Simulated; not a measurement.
# CH4BNSi: geometry optimisation

Aim: relax CH4BNSi at this level.

The runs use an electronic-structure code; RKS wB97X-V/def2-SVP.

### Step 1. Starting geometry

SMILES `B1N=C[SiH2]1`, 8 atoms, charge 0, spin multiplicity 1.

Atoms are counted from 1 here; the program's logs count them from 0.

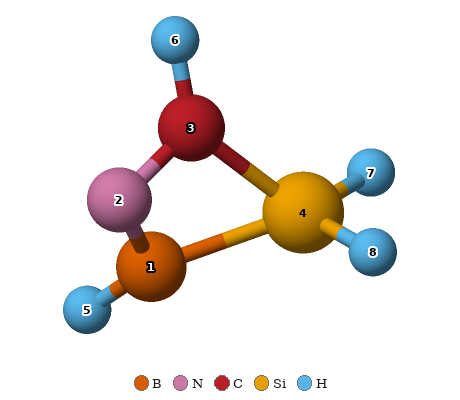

The starting geometry (boron orange, nitrogen pink, carbon red, silicon amber, hydrogen blue); atoms are numbered from 1 in the order of the file.

As a file:

```mol
CH4BNSi
  3D, bonds by distance, orders not assigned

  8  8  0  0  0  0  0  0  0  0999 V2000
   -0.4370    1.1512   -0.0475 B   0  0
    0.3952    0.9831    1.1338 N   0  0
    0.9147   -0.0980    0.5729 C   0  0
   -0.5199   -0.8039   -0.4861 Si  0  0
   -0.5773    2.2162   -0.6132 H   0  0
    1.9904   -0.3540    0.7224 H   0  0
   -0.2905   -1.5445   -1.7788 H   0  0
   -1.3835   -1.6073    0.4408 H   0  0
  1  2  8  0
  1  4  8  0
  1  5  8  0
  2  3  8  0
  3  4  8  0
  3  6  8  0
  4  7  8  0
  4  8  8  0
M  END
```

### Step 2. Relaxation

The input, input.yaml:

```yaml
crystal:
  periodic: [false, false, false]
  atoms:
    - { symbol: B, position_ang: [-0.437038, 1.151248, -0.04747] }
    - { symbol: "N", position_ang: [0.395166, 0.983137, 1.13377] }
    - { symbol: C, position_ang: [0.914747, -0.097987, 0.572915] }
    - { symbol: Si, position_ang: [-0.519855, -0.803895, -0.486094] }
    - { symbol: H, position_ang: [-0.577305, 2.216234, -0.613237] }
    - { symbol: H, position_ang: [1.990434, -0.354043, 0.722377] }
    - { symbol: H, position_ang: [-0.290503, -1.54452, -1.778757] }
    - { symbol: H, position_ang: [-1.383546, -1.607275, 0.440795] }
basis:
  gaussian: { orbitals: def2-SVP }
hamiltonian:
  xc: { name: wB97X-V }
output:
  forces: true
relax:
  f_tol: 0.003
  max_steps: 120
```

The run is started by

```sh
$ dft run input.yaml --threads 1 --pin off --max-ram 2560MiB --backend cpu --events-out ev --progress --plain --runs-dir out
```

The log of the run, shortened:

```text
Warning: RAYON_NUM_THREADS=1 ignored (pool sized by the plan → 1); use --threads N
[...]
Functional definition: wB97X-V
[...]
      + integral(e_c_pw_opposite_spin*poly(b97_u_opposite, cos0, cos1)) + vv10(b, c)
885 factors; integrals over basis functions are off by at most 3.5e-4 eV
293 factors; integrals over basis functions are off by at most 5.4e-7 eV
[...]
mean field -11136.89179364 eV, -409.2732245599 hartree, gradient 2.4e-5 eV, S^2 0.000000; 0 other end points of the search recorded, 0 dependent functions left out
[...]
reference -11136.89179202 eV, -409.2732245005 hartree; 18, 18 occupied and 62, 62 virtual orbitals, 885 factors
relax step   1: F+E_penalty+E_count = -11136.89179364 eV  Δ(F+E_penalty+E_count) = +0.000e0 eV  max|allowed force component| = 7.143e-1 eV/Å  Δτ_max = 0.0000 Å  (30 SCF iters, accepted)
[...]
relax step   3: F+E_penalty+E_count = -11136.92218345 eV  Δ(F+E_penalty+E_count) = -5.750e-3 eV  max|allowed force component| = 1.375e-1 eV/Å  Δτ_max = 0.0289 Å  (36 SCF iters, accepted)
[...]
relax step   5: F+E_penalty+E_count = -11136.92400033 eV  Δ(F+E_penalty+E_count) = +5.634e-4 eV  max|allowed force component| = 2.231e-1 eV/Å  Δτ_max = 0.0342 Å  (34 SCF iters, rejected (line search))
[...]
relax step   7: F+E_penalty+E_count = -11136.92608467 eV  Δ(F+E_penalty+E_count) = -2.863e-4 eV  max|allowed force component| = 1.041e-2 eV/Å  Δτ_max = 0.0157 Å  (34 SCF iters, accepted)
[...]
relax step   8: F+E_penalty+E_count = -11136.92609014 eV  Δ(F+E_penalty+E_count) = -5.463e-6 eV  max|allowed force component| = 5.539e-3 eV/Å  Δτ_max = 0.0011 Å  (23 SCF iters, accepted)
[...]
relax step   9: F+E_penalty+E_count = -11136.92609207 eV  Δ(F+E_penalty+E_count) = -1.929e-6 eV  max|allowed force component| = 9.536e-4 eV/Å  Δτ_max = 0.0004 Å  (23 SCF iters, accepted)
885 factors; integrals over basis functions are off by at most 3.3e-4 eV
293 factors; integrals over basis functions are off by at most 5.5e-7 eV
mean field -11136.92609207 eV, -409.2744850038 hartree, gradient 2.5e-5 eV, S^2 0.000000; 1 other end points of the search recorded, 0 dependent functions left out
[...]
reference -11136.92609045 eV, -409.2744849444 hartree; 18, 18 occupied and 62, 62 virtual orbitals, 885 factors
Total energy: -11136.92609045 eV, -409.2744849444 hartree
Atom 0 at    -0.455952     1.167548    -0.073580 Å, force     0.000453     0.000022     0.000392 eV/Å
Atom 1 at     0.452417     0.993328     1.053740 Å, force    -0.000796     0.000055    -0.000787 eV/Å
Atom 2 at     0.945084    -0.116469     0.567330 Å, force     0.000570    -0.000607     0.000204 eV/Å
Atom 3 at    -0.511219    -0.793301    -0.467706 Å, force    -0.000217     0.000954     0.000603 eV/Å
Atom 4 at    -0.657292     2.233300    -0.601486 Å, force    -0.000103    -0.000294    -0.000064 eV/Å
Atom 5 at     1.983980    -0.418995     0.800256 Å, force     0.000007     0.000054    -0.000117 eV/Å
Atom 6 at    -0.290404    -1.508628    -1.759496 Å, force     0.000112    -0.000018    -0.000064 eV/Å
Atom 7 at    -1.374515    -1.613884     0.425241 Å, force    -0.000027    -0.000166    -0.000169 eV/Å
Dipole moment:     0.028726    -0.325106    -0.223841 e Å
```

Wall time 31 s (1 thread of AMD EPYC 9B45 (Zen 5), shared host); peak memory 0.23 GiB.

The steps of the relaxation:

```csv
step,energy from step 1 (eV),largest force component (eV/Å)
1,0.0000,0.7143
2,-0.0246,0.2801
3,-0.0304,0.1375
4,-0.0328,0.0671
5,-0.0322,0.2231
6,-0.0340,0.0301
7,-0.0343,0.0104
8,-0.0343,0.0055
9,-0.0343,0.0010
```

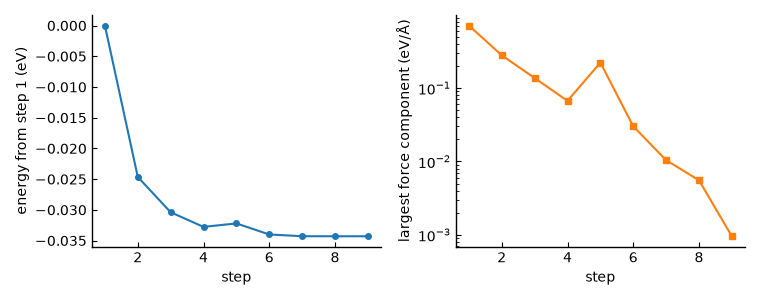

Energy and force, step by step.

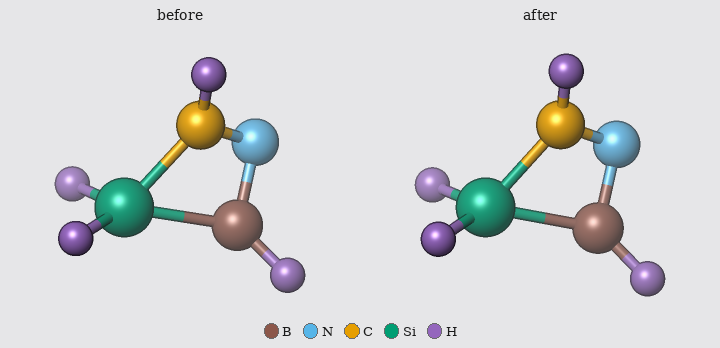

The geometry before (left) and after (right).

Bond lengths before and after, largest changes first:

```csv
bond,before (Å),after (Å),change (Å)
N2–C3,1.324,1.308,-0.016
Si4–H7,1.507,1.493,-0.014
Si4–H8,1.500,1.489,-0.012
C3–H6,1.116,1.107,-0.009
B1–H5,1.214,1.206,-0.008
C3–Si4,1.918,1.911,-0.007
B1–Si4,2.005,2.001,-0.005
B1–N2,1.455,1.458,+0.003
```

### Step 3. Summary of results

```
             quantity      value
        energy gained  0.0343 eV
root mean square move    0.063 Å
        dipole moment     1.90 D
```

Bond lengths: B1–N2 1.458 Å, B1–Si4 2.001 Å, B1–H5 1.206 Å, N2–C3 1.308 Å, C3–Si4 1.911 Å, C3–H6 1.107 Å, Si4–H7 1.493 Å, Si4–H8 1.489 Å. Angles: N2–B1–Si4 93.0°, N2–B1–H5 123.2°, Si4–B1–H5 140.8°, B1–N2–C3 92.8°, N2–C3–Si4 102.4°, N2–C3–H6 120.5°, Si4–C3–H6 137.1°, B1–Si4–C3 61.6°, B1–Si4–H7 129.5°, B1–Si4–H8 116.0°, C3–Si4–H7 121.7°, C3–Si4–H8 108.2°, H7–Si4–H8 109.9°. No frequencies were computed here.
